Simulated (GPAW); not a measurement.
C$_{2}$H$_{4}$Se: property calculation

- system: C$_{2}$H$_{4}$Se, SMILES CC=[Se]
- method: revPBE/real-space grid, dispersion D3(BJ), scalar-relativistic datasets (GPAW 26.7.0)

The atoms were displaced at random from an optimised geometry.

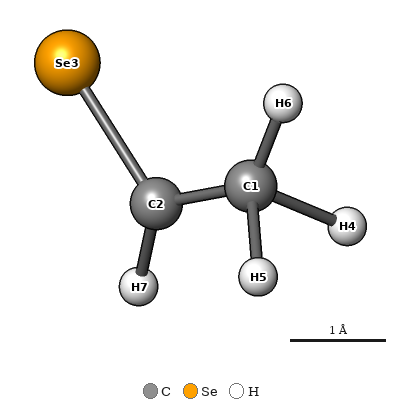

Fig. 1: The input geometry (ball-and-stick view, seen at a tilt; atoms are numbered from 1 in the order of the input). Bond lengths as drawn: C–C 1.20 Å, C–H 1.05 to 1.34 Å and C–Se 1.80 Å.

## Key numbers

```csv
quantity,value
outcome,converged
energy relative to the program's reference atoms,−30.9336 eV
dispersion energy,−0.012438 hartree
HOMO,−4.87 eV
LUMO,−3.38 eV
dipole moment,2.78 D
hardware,"1 thread of Arm Neoverse V1, 24 GiB of memory available, shared host"
wall time,30 s
peak memory,0.64 GiB
```

## Input file (run.py)
```python
import numpy as np
from ase import Atoms
from ase.calculators.mixing import SumCalculator
from ase.units import Bohr
from dftd3.ase import DFTD3
from gpaw import GPAW

positions_bohr = np.array(
              [[ -0.596286,   0.795973,   0.306941],
               [  0.930934,  -0.707616,  -0.435187],
               [  2.664716,  -2.343788,   1.996694],
               [ -2.838758,  -0.041298,  -0.516288],
               [ -0.489605,   2.740390,  -1.173756],
               [ -0.903045,   1.509368,   2.140638],
               [  0.839998,  -1.871069,  -2.329749]])
system = Atoms("CCSeHHHH", positions=positions_bohr * Bohr)
system.center(vacuum=4.5)

dft = GPAW(mode="fd",
           h=0.2,
           maxiter=150,
           xc="revPBE",
           poissonsolver={"name": "MomentCorrectionPoissonSolver", "poissonsolver": "fast", "moment_corrections": 4},
           txt="-")
system.calc = SumCalculator([DFTD3(method="revPBE", damping="d3bj"), dft])

energy = system.get_potential_energy()
print(f"Energy = {energy:.5f} eV")
homo, lumo = dft.get_homo_lumo()
print(f"HOMO: {homo:.3f} eV")
print(f"LUMO                    {lumo:.3f} eV")
print(f"Gap = {lumo - homo:.3f} eV")
```

Launch command:
```bash
OMP_NUM_THREADS=1 python run.py
```

## What the program printed
```
__  _  _
 | _ |_)|_||  |
 |__||  | ||/\| - 26.7.0

units:  Angstrom and eV
cores:  1
OpenMP: False

Versions:
  Python: 3.12.14
  ASE:    3.29.0
  Numpy:  2.5.5
  Scipy:  1.18.1
  Libxc:  7.0.0

        _gpaw.cpython-312-aarch64-linux-gnu.so

Input parameters:
  mode=FD(),
  h=0.2,
  maxiter=150,
  poissonsolver=PoissonSolver(name='MomentCorrectionPoissonSolver', poissonsolver='fast', moment_corrections=4),
  xc=XC(name='revPBE')

Diagonalizing LCAO Hamiltonian
Converting LCAO to fd mode
        .----------------------------.
       /|                            |
      / |                            |
     /  |                            |
    /   |                            |
   /    |                            |
  /     |                            |
 *      |                            |
 |      |                            |
 |      |         H                  |
 |      |          C  Se             |
 |      |      H    C                |
 |      |                            |
 |      |           H                |
 |      .----------------------------.
 |     /                            /
 |    /                            /
 |   /                            /
 |  /                            /
 | /                            /
 |/                            /
 *----------------------------*

Atoms  # Å, Bohr magnetons
|   | symbol |        x |        y |        z |    initial magnetic moments |
|---|--------|----------|----------|----------|-----------------------------|
| 0 |      C | 5.686665 | 6.161490 | 5.895276 | ( 0.0000,  0.0000,  0.0000) |
| 1 |      C | 6.494835 | 5.365825 | 5.502559 | ( 0.0000,  0.0000,  0.0000) |
| 2 |     Se | 7.412313 | 4.500000 | 6.789455 | ( 0.0000,  0.0000,  0.0000) |
| 3 |      H | 4.500000 | 5.718425 | 5.459642 | ( 0.0000,  0.0000,  0.0000) |
| 4 |      H | 5.743118 | 7.190431 | 5.111725 | ( 0.0000,  0.0000,  0.0000) |
| 5 |      H | 5.524335 | 6.539002 | 6.865627 | ( 0.0000,  0.0000,  0.0000) |
| 6 |      H | 6.446714 | 4.750152 | 4.500000 | ( 0.0000,  0.0000,  0.0000) |

Unit cell  # Å
| periodic |         x |         y |         z |   lengths |    angles |
|----------|-----------|-----------|-----------|-----------|-----------|
|       no | 11.912313 |  0.000000 |  0.000000 | 11.912313 | 90.000000 |
|       no |  0.000000 | 11.690431 |  0.000000 | 11.690431 | 90.000000 |
|       no |  0.000000 |  0.000000 | 11.365627 | 11.365627 | 90.000000 |

Number of symmetries: 1
Symmetry operations  # r_c * U_cc + t_c -> r_c
|   | kind |            matrix            |
|---|------|------------------------------|
| 0 |  E   |  1, 0, 0,  0, 1, 0,  0, 0, 1 |

BZ-sampling:
  Number of BZ points: 1
  Number of IBZ points: 1

  Monkhorst-Pack size: [1, 1, 1]
  Monkhorst-Pack shift: [0, 0, 0]

K-points  # in reciprocal-cell coordinates
|   |                                coordinates |     weight |
|---|--------------------------------------------|------------|
| 0 | (  0.00000000,   0.00000000,   0.00000000) | 1.00000000 |

Uniform wave function grid shape: (np.int64(59), np.int64(59), np.int64(55))
Spin-components: 1 (collinear spins)
Bands:           15
Projectors:      27
Spin-degeneracy: 2
Datatype:        float64

  Storage: CPU
  Wave functions: 22_974_600 bytes (22_974_600 per core)

Parallelization:
  kpt:    1
  domain: 1
  band:   1

Density:
  Valence electrons: 18.0
  Components: 1
  Grid points: [60 60 56]
  Charge: 0.0  # |e|

Potential:
  Grid points: [60 60 56]

species:
  C:
    name:    Carbon
    Z:       6.0
    valence: 4
    core:    2
    charge:  0.0  # [|e|]
    file:    C.revPBE.gz
    compensation charges:
      type: gauss
      rc: 0.20  # [Å]
      lmax: 2
    cutoffs:
      filter: 1.14  # [Å]
      core: 1.14  # [Å]
    projectors
    | kind |    occ | energy [eV] | rcut [Å] |
    |------|--------|-------------|----------|
    |   2s |  2.000 |     -13.783 |    0.635 |
    |   2p |  2.000 |      -5.237 |    0.635 |
    |    s |        |      13.429 |    0.635 |
    |    p |        |      21.974 |    0.635 |
    |    d |        |       0.000 |    0.635 |

    Using partial waves for C as LCAO basis

  Se:
    name:    Selenium
    Z:       34.0
    valence: 6
    core:    28
    charge:  0.0  # [|e|]
    file:    Se.revPBE.gz
    compensation charges:
      type: gauss
      rc: 0.27  # [Å]
      lmax: 2
    cutoffs:
      filter: 1.77  # [Å]
      core: 2.67  # [Å]
    projectors
    | kind |    occ | energy [eV] | rcut [Å] |
    |------|--------|-------------|----------|
    |   4s |  2.000 |     -17.218 |    0.847 |
    |   4p |  4.000 |      -6.473 |    1.005 |
    |    s |        |       9.994 |    0.847 |
    |    p |        |      20.738 |    1.005 |
    |    d |        |       0.000 |    0.847 |

    Using partial waves for Se as LCAO basis

  H:
    name:    Hydrogen
    Z:       1.0
    valence: 1
    core:    0
    charge:  0.0  # [|e|]
    file:    H.revPBE.gz
    compensation charges:
      type: gauss
      rc: 0.15  # [Å]
      lmax: 2
    cutoffs:
      filter: 0.85  # [Å]
      core: 0.53  # [Å]
    projectors
    | kind |    occ | energy [eV] | rcut [Å] |
    |------|--------|-------------|----------|
    |   1s |  1.000 |      -6.547 |    0.476 |
    |    s |        |      20.664 |    0.476 |
    |    p |        |       0.000 |    0.476 |

    Using partial waves for H as LCAO basis

Reference energy: -68216.593645  # eV

eigensolver:
  PPCG
  Converge bands: occupied
  niter=2

density mixing:
  MSR1-Mixer
  Pratt-step length: 0.05
  Maximum mixing coefficient: 0.75
  Old densities: 10
  SVD Regularization: 0.005
  Good broyden scale: 1.0
  Trust region scale: 1.0
  Backstep threshold: 4.0
  History deletion threshold: 6.0
  Fourier metric: weight=20.0, sigma=0.015

occupation numbers:
  # Zero width

FastPoissonSolver using
    Stencil: 6*3+1=19 point O(h^6) finite-difference Laplacian
    FFT axes: []
    FST axes: [np.int64(2), np.int64(0), np.int64(1)]

    1 moment corrections:
      [center] range(0, 4)
xc functional:
  name: revPBE with 2 nearest neighbor stencil
interpolation: tri-quintic # 5. degree polynomial

Initialization done in: 4.290 s

convergence criteria:
- Maximum [total energy] change in last 3 cyles: 0.0005 eV / valence electron
- Maximum integral of absolute [dens]ity change: 0.0001 electrons / valence electron
- Maximum integral of absolute [eigenst]ate change: 4e-08 eV^2 / valence electron
maximum number of iterations: 150

SCF iterations
|iter     |     time |      energy | eigst |  dens |
|---------|----------|-------------|-------|-------|
|iter:   1| 00:00:05 |  -34.142779 | +1.16 |       |
|iter:   2| 00:00:07 |  -33.256085 | -0.11 | -0.63 |
|iter:   3| 00:00:09 |  -30.827197 | +0.23 | -0.69 |
|iter:   4| 00:00:11 |  -30.618170 | -0.24 | -1.05 |
|iter:   5| 00:00:13 |  -30.605399 | -1.21 | -1.41 |
|iter:   6| 00:00:15 |  -30.594608 | -1.65 | -1.71 |
|iter:   7| 00:00:17 |  -30.595023 | -2.51 | -2.43 |
|iter:   8| 00:00:19 |  -30.595119c| -3.35 | -2.86 |
|iter:   9| 00:00:21 |  -30.595131c| -4.10 | -3.41 |
|iter:  10| 00:00:23 |  -30.595133c| -4.76 | -3.92 |
|iter:  11| 00:00:24 |  -30.595134c| -5.42 | -4.32c|
|iter:  12| 00:00:25 |  -30.595134c| -6.03 | -4.91c|
|iter:  13| 00:00:27 |  -30.595134c| -6.65 | -5.28c|
|iter:  14| 00:00:29 |  -30.595134c| -7.24 | -5.72c|
|iter:  15| 00:00:29 |  -30.595134c| -7.64c| -6.05c|

Converged in 15 steps
SCF loop duration: 24.851 s (1.657 s/step)
Energy contributions relative to reference atoms: (reference = -68216.593645)

Energy contributions:
  Kinetic:          48.749912
  Coulomb:         -49.211619
  Zero:              0.253337
  External:          0.000000
  Xc:              -30.386764
  Entropy:           0.000000
  Spinorbit:         0.000000
  ----------------------------
  Free energy:     -30.595134
  Extrapolated:    -30.595134

dipole moment: (-0.421059, 0.280669, -0.279647)  # |e|*Ang

Fermi level: -4.123
Eigenvalues  # (at kpt = [0.000, 0.000, 0.000])
| band index |      eig [eV] | occ [0-2] |
|------------|---------------|-----------|
|          0 |       -21.616 |     2.000 |
|          1 |       -17.120 |     2.000 |
|          2 |       -14.171 |     2.000 |
|          3 |       -11.942 |     2.000 |
|          4 |       -11.063 |     2.000 |
|          5 |       -10.764 |     2.000 |
|          6 |        -7.649 |     2.000 |
|          7 |        -6.271 |     2.000 |
|          8 |        -4.869 |     2.000 |
|          9 |        -3.378 |     0.000 |
|         10 |        -1.111 |     0.000 |
|         11 |        -0.182 |     0.000 |
|         12 |         0.128 |     0.000 |
|         13 |         0.322 |     0.000 |
|         14 |         0.779 |     0.000 |

Gap: 1.491 eV
Transition (v -> c):
  (s=0, k=0, n=8, [0.00, 0.00, 0.00]) -> (s=0, k=0, n=9, [0.00, 0.00, 0.00])
No difference between direct/indirect transitions
vacuum-level: 0.000  # V
Energy = -30.93359 eV
HOMO: -4.869 eV
LUMO                    -3.378 eV
Gap = 1.491 eV
```

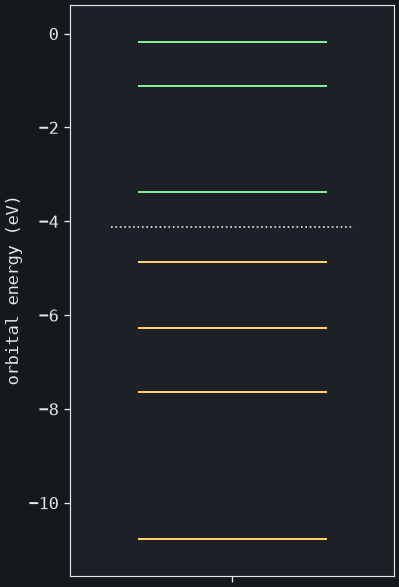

Fig. 2: Orbital energies near the frontier; the dotted line parts filled from empty levels, and levels within 0.02 eV of each other stand side by side. Highest filled −4.87 eV, lowest empty −3.38 eV, 1.49 eV apart.
